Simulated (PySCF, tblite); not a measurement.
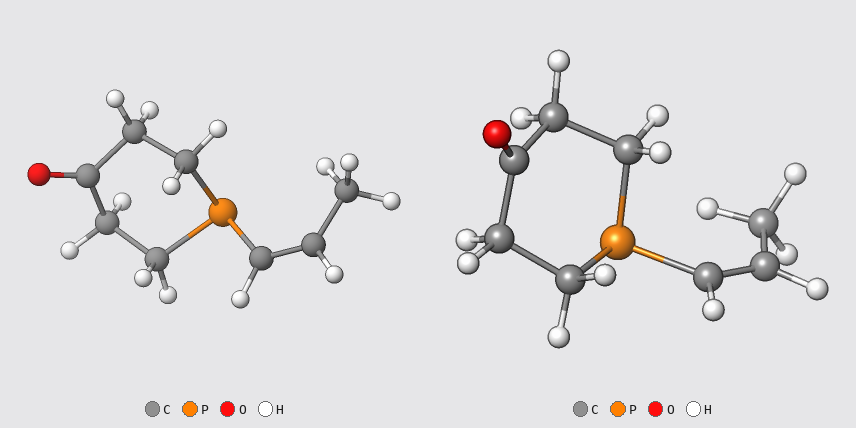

Two views of one molecule.

The computed structure is the end point of a GFN2-xTB optimisation. A GFN2-xTB frequency run at this geometry shows a minimum.

Describe the molecule.

Formula C8H13OP. SMILES: `C/C=C\P1CCC(=O)CC1`. Independent rings (smallest set): 1 of 6 members. Among its groups: ketone, alkene. The point group is C1. Coordination: 5 C tetrahedral; 3 C trigonal planar; 1 P trigonal pyramidal.

More results for the same structure follow; atom numbers are the same in all pictures, views and colours differ.

### Geometry

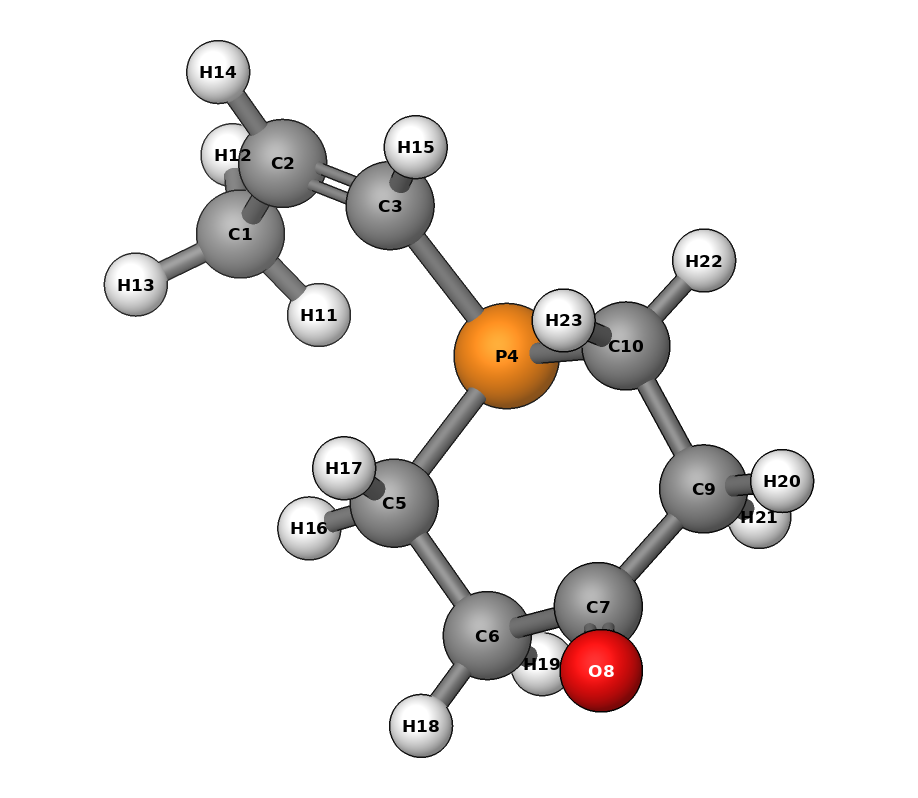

Numbered structure. A GFN2-xTB frequency run at this geometry shows a minimum.

Give these bond angles: C1–C2–H14, C2–C1–H12, P4–C3–H15, P4–C5–C6, P4–C10–C9, C5–P4–C10, C5–C6–C7, C5–C6–H19, C6–C5–H17, C7–C9–C10, C10–C9–H20, C10–C9–H21.

```tsv
angle	degrees
C1–C2–H14	115.6
C2–C1–H12	110.3
P4–C3–H15	116.1
P4–C5–C6	109.5
P4–C10–C9	109.7
C5–P4–C10	94.2
C5–C6–C7	110.7
C5–C6–H19	109.4
C6–C5–H17	110.5
C7–C9–C10	110.6
C10–C9–H20	110.4
C10–C9–H21	109.4
```

### Charges

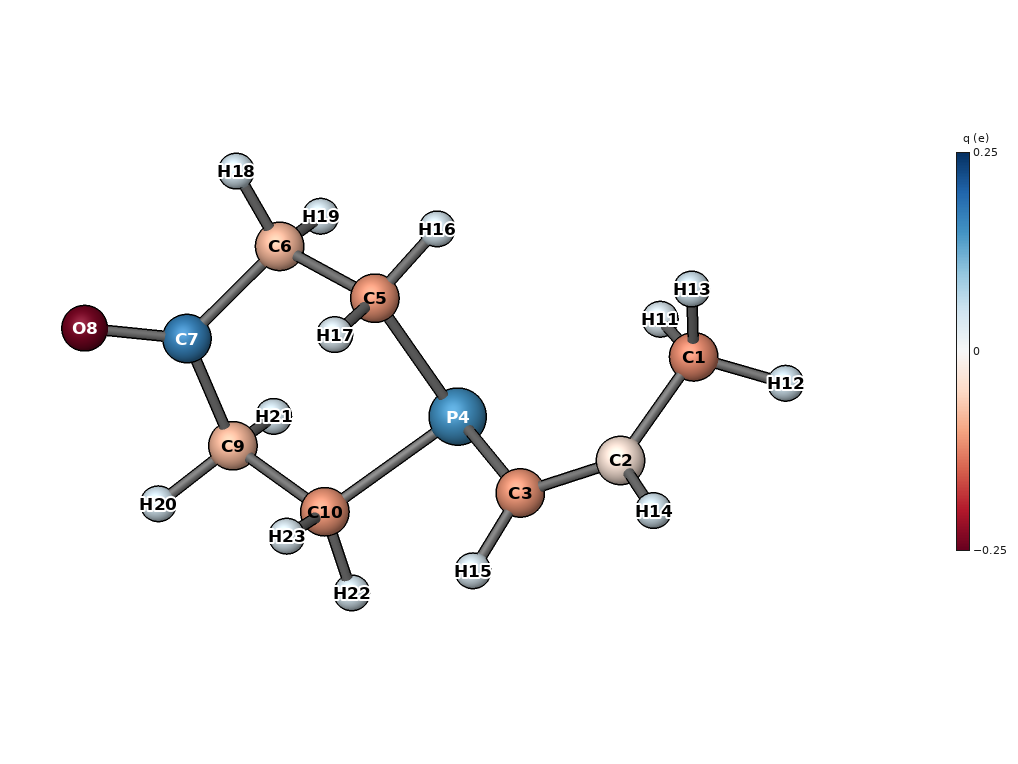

Atoms are coloured by their Hirshfeld charges. A GFN2-xTB frequency run at this geometry shows a minimum. Level of theory: PBE0/pcSseg-1, gas phase (PySCF 2.14.0).

Give the Hirshfeld charges atom by atom.

| atom | value (e) |
| --- | --- |
| C1 | −0.12 |
| C2 | −0.03 |
| C3 | −0.11 |
| P4 | 0.15 |
| C5 | −0.11 |
| C6 | −0.08 |
| C7 | 0.17 |
| O8 | −0.24 |
| C9 | −0.08 |
| C10 | −0.11 |
| H11 | 0.03 |
| H12 | 0.05 |
| H13 | 0.05 |
| H14 | 0.05 |
| H15 | 0.04 |
| H16 | 0.04 |
| H17 | 0.04 |
| H18 | 0.05 |
| H19 | 0.04 |
| H20 | 0.05 |
| H21 | 0.04 |
| H22 | 0.04 |
| H23 | 0.04 |

### Quadrupole coupling

A GFN2-xTB frequency run at this geometry shows a minimum. Electric field gradients from the ground-state density, PBE0/pcSseg-1 (PySCF 2.14.0), non-relativistic apart from any core potentials.

Give the largest field-gradient component, the quadrupole coupling constant and the asymmetry for 17O at O8 (Q = −25.6 mb).

| atom | V_zz (a.u.) | e²qQ/h (MHz) | η |
| --- | --- | --- | --- |
| O8 | −2.063 | 12.41 | 0.51 |

### Dipole moment

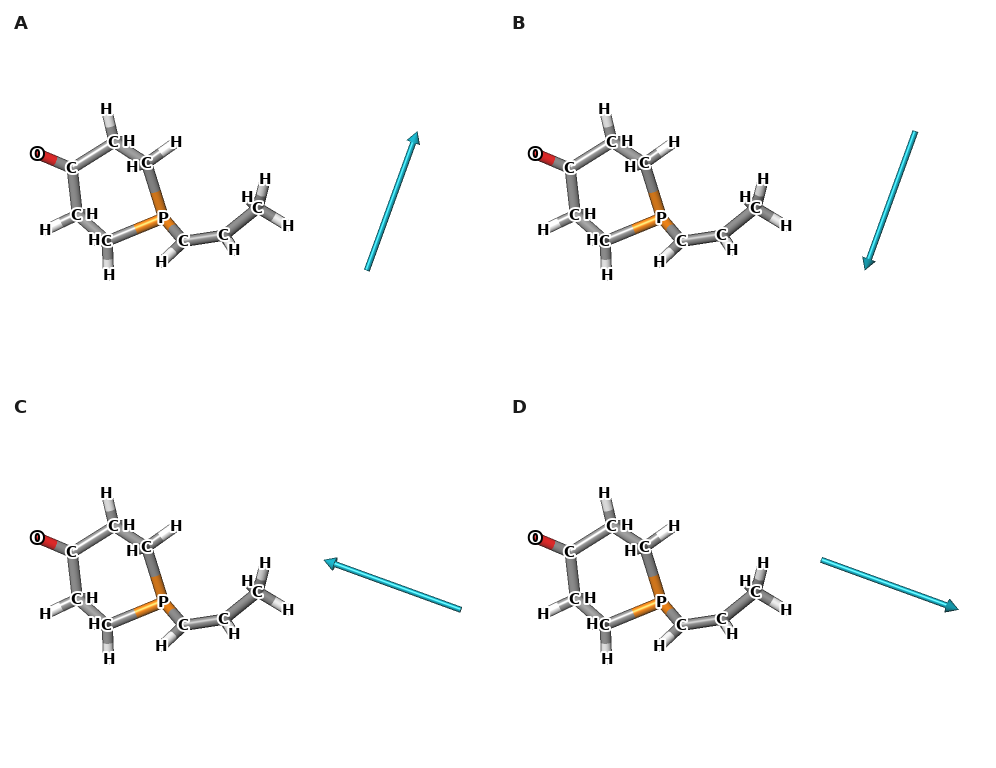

The same molecule four times, each with an arrow. A GFN2-xTB frequency run at this geometry shows a minimum. Properties computed with PBE0/pcSseg-1, gas phase (PySCF 2.14.0).

Question: Which arrow points along the dipole moment, from the negative to the positive end?

Answer: D. The dipole moment is 2.87 D.

### NMR shielding

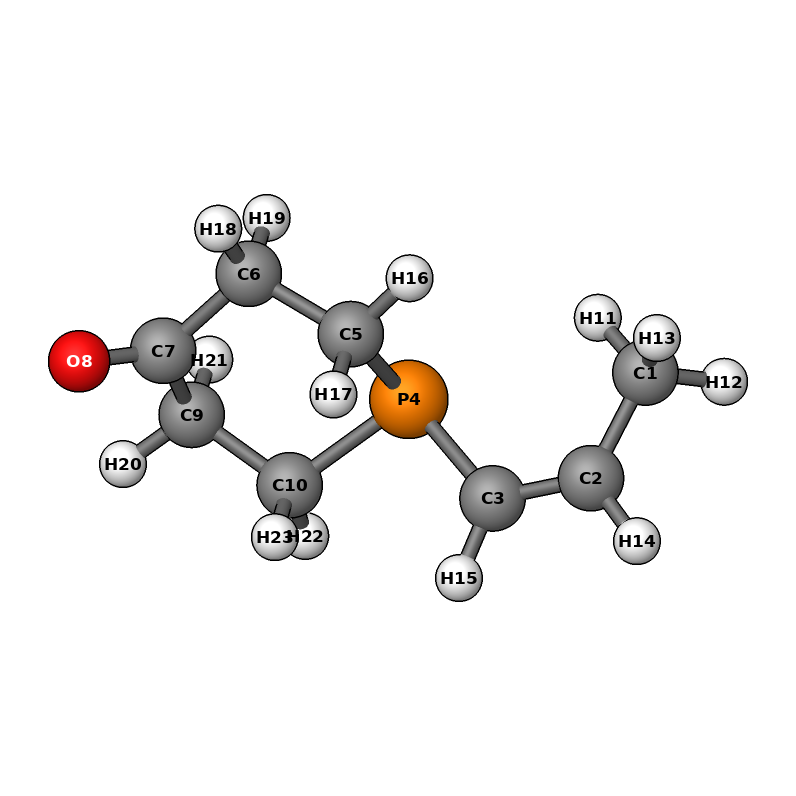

A GFN2-xTB frequency run at this geometry shows a minimum. Level of theory: GIAO PBE0/pcSseg-1 NMR shielding, non-relativistic, gas phase (PySCF 2.14.0). Principal shieldings σ11 ≤ σ22 ≤ σ33, span Ω = σ33 − σ11, skew κ = 3(σiso − σ22)/Ω.

Give the shielding tensors of the P atoms.

| atom | σ11 | σ22 | σ33 | σiso | Ω | κ |
| --- | --- | --- | --- | --- | --- | --- |
| P4 | 361.2 | 397.2 | 443.3 | 400.5 | 82.1 | 0.12 |

Shieldings and span in ppm.

The geometry is semi-empirical. Around P such bond lengths and angles can be off by a tenth of an ångström or more and by several degrees, and values that hang on the shape move with them.

Wall-clock with 23 atoms in the input: PBE0/pcSseg-1 NMR shielding in PySCF, 52 s, on one thread of Arm Neoverse V1. The hosts were shared, so the times are rough.
